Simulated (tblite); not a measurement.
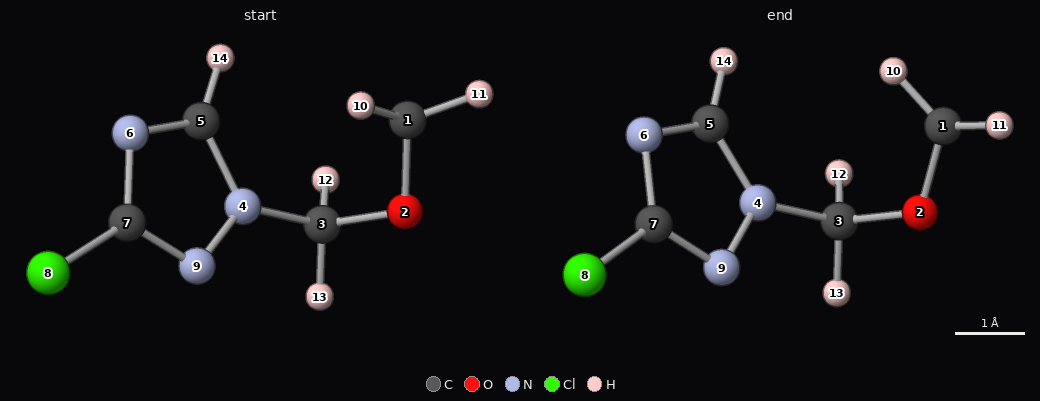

The structure of C4H5ClN3O (multiplicity 2) before (left) and after (right) a relaxation, at one scale.

The picture is a ball-and-stick view, seen at a tilt.

Method: tblite 0.8.0, GFN2-xTB geometry optimisation, gas phase. 

Question: Describe what moved and what it gained.

Answer: After 68 geometry steps the energy has fallen by 87.5 kJ/mol. The largest move after the best rigid fit is that of H10, 0.96 Å. Largest moves by element: H 0.96 Å, C 0.25 Å, Cl 0.24 Å, O 0.11 Å, N 0.10 Å. Some distances before and after: C7–Cl8 1.763 → 1.678 Å, C1–H11 1.115 → 1.070 Å, C5–N6 1.352 → 1.308 Å, C1–O2 1.397 → 1.365 Å. Bond angles that change, for instance: C1–O2–C3 107.7° → 117.2°, N6–C7–N9 106.0° → 114.1°, H10–C1–H11 114.2° → 121.8°. Among other motions, torsion angles change about C1–O2 by about 45°.

The GFN2-xTB geometry optimisation behind this (14 atoms in its input) took 0.39 s of wall time on one thread of Arm Neoverse V2, with a peak memory of 0.18 GiB. The host was shared, so the time is rough.
